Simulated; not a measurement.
**Frequency calculation of C3H3**

C3H3, multiplicity 2, computed with PBE/def2-SVP, UKS.

The geometry was optimised with PBE/def2-SVP. Figures and captions count atoms from 1; the log counts them from 0 in places.

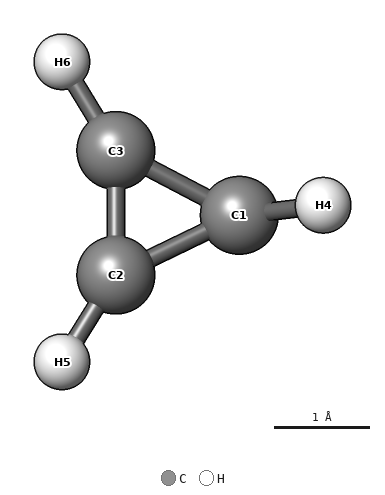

Figure 1. The structure as given in the input (ball-and-stick view, seen at an oblique angle; atoms are numbered from 1 in the order of the input).

**Input file**
```yaml
crystal:
  periodic: [false, false, false]
  atoms:
    - symbol: C
      position_ang: [-0.678184, -0.521633, -0.394264]
    - symbol: C
      position_ang: [0.577035, 0.239678, -0.456911]
    - symbol: C
      position_ang: [0.155559, -0.123201, 0.748202]
    - symbol: H
      position_ang: [-1.708065, -0.200336, -0.657710]
    - symbol: H
      position_ang: [1.334557, 0.739887, -1.071401]
    - symbol: H
      position_ang: [0.319088, -0.134404, 1.832074]
basis:
  gaussian:
    orbitals: def2-SVP
total_charge: 0
magnetization:
  spin_polarized: true
  initial_magnetization: 1
hamiltonian:
  xc: {name: PBE}
phonons:
  temperatures: {t_min: 298.15, t_max: 298.15, t_step: 1}
```

Hardware: 1 thread of Arm Neoverse V1, 24 GiB of memory available, shared host.

Launched with:
```bash
dft run run.yaml --threads 1 --pin off --max-ram 3480MiB --events-out events.jsonl --progress --plain --runs-dir runs
```

**Log**
```
Functional definition: PBE
  name "PBE"
  parameter kappa = 0.804
  parameter beta = 0.06672455060314922
  exchange = pbe_x(kappa = kappa, mu = beta*pi^2/3)
  correlation = pbe_c(beta = beta)
648 factors; their error is unknown
mean field evaluation 1: about -3143.4049 eV, gradient 3.0e1 eV
mean field evaluation 2: about -3139.0841 eV, gradient 4.2e1 eV
mean field evaluation 4: about -3148.7858 eV, gradient 2.6e0 eV
mean field evaluation 8: about -3148.8192 eV, gradient 5.9e-2 eV
mean field evaluation 16: about -3148.7773 eV, gradient 6.3e-5 eV
mean field -3148.77728509 eV, -115.7154309090 hartree, gradient 2.2e-5 eV, S^2 0.752056; 3 other end points of the search recorded, 0 dependent functions left out
the calculation of the forces begins
reference -3148.77730831 eV, -115.7154317624 hartree; 11, 10 occupied and 46, 47 virtual orbitals, 648 factors
these checks for a lower state are left out or cut short: stability, starts, cluster_reference, orbital_swaps, neighbouring_geometries, increment
648 factors; their error is unknown
mean field evaluation 32: about -3148.8187 eV, gradient 2.6e-1 eV
mean field -3148.77708524 eV, -115.7154235650 hartree, gradient 8.9e-7 eV, S^2 0.752045; 0 other end points of the search recorded, 0 dependent functions left out
[... from here on the field's lines of each further geometry are left out, up to the last ...]
the calculation of the forces begins
reference -3148.77726793 eV, -115.7154302784 hartree; 11, 10 occupied and 46, 47 virtual orbitals, 648 factors
these checks for a lower state are left out or cut short: stability, starts, cluster_reference, orbital_swaps, neighbouring_geometries, increment
648 factors; their error is unknown
mean field evaluation 160: about -3148.8189 eV, gradient 2.4e-1 eV
mean field -3148.77724503 eV, -115.7154294369 hartree, gradient 1.3e-6 eV, S^2 0.752057; 0 other end points of the search recorded, 0 dependent functions left out
the calculation of the forces begins
reference -3148.77726825 eV, -115.7154302904 hartree; 11, 10 occupied and 46, 47 virtual orbitals, 648 factors
Total energy: -3148.77730831 eV, -115.7154317624 hartree
Atom 0 at    -0.678184    -0.521633    -0.394264 Å, force     0.000278     0.000076     0.000120 eV/Å
Atom 1 at     0.577035     0.239678    -0.456911 Å, force    -0.000097     0.000014     0.000262 eV/Å
Atom 2 at     0.155559    -0.123201     0.748202 Å, force     0.000071     0.000158    -0.000219 eV/Å
Atom 3 at    -1.708065    -0.200336    -0.657710 Å, force     0.000033     0.000017     0.000017 eV/Å
Atom 4 at     1.334557     0.739887    -1.071401 Å, force    -0.000157    -0.000145    -0.000051 eV/Å
Atom 5 at     0.319088    -0.134404     1.832074 Å, force    -0.000129    -0.000121    -0.000129 eV/Å
Dipole moment:     0.152993     0.238212     0.125238 e Å
Vibrations: 591.34 660.81 856.26 878.67 941.07 946.41 990.20 1238.64 1640.71 2996.02 3170.94 3217.23 cm⁻¹, zero-point energy 1.123812 eV
```

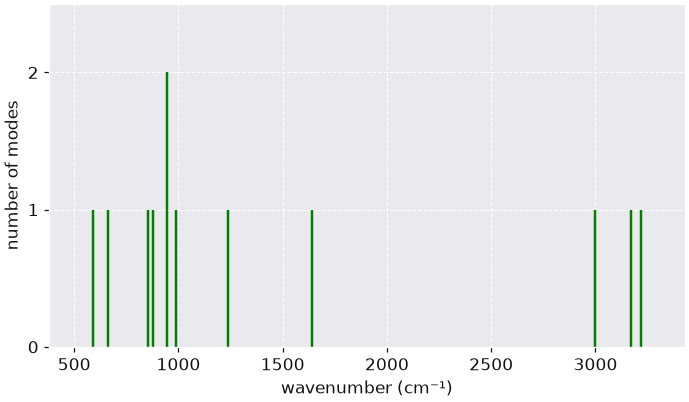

Figure 2. Harmonic vibrational wavenumbers from the force constants; neighbouring modes closer than 12 cm⁻¹ are counted in one stick. 12 modes from 591 to 3217 cm⁻¹, none imaginary.

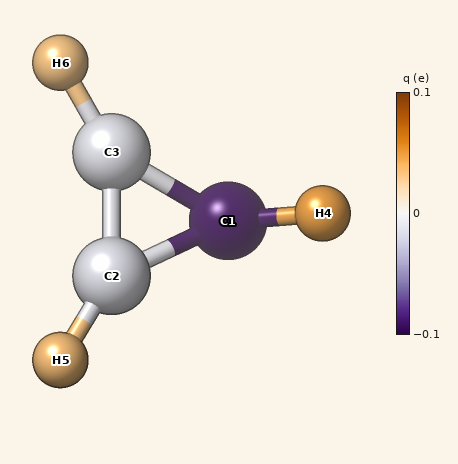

Figure 3. Mulliken charges, as the colour of each atom (ball-and-stick view, seen at a tilt; atoms are numbered from 1 in the order of the input). By element: C −0.10 to −0.01 and H +0.03 to +0.05 e.

**Summary**

```csv
quantity,value
outcome,converged
total energy,−115.715432 hartree
basis functions,57
largest force,0.000 eV/Å
⟨S²⟩,0.752
zero-point energy,0.041299 hartree
dipole moment,1.49 D
"wavenumbers, lowest and highest",591 and 3217 cm⁻¹
wall time,22 s
peak memory,0.12 GiB
```
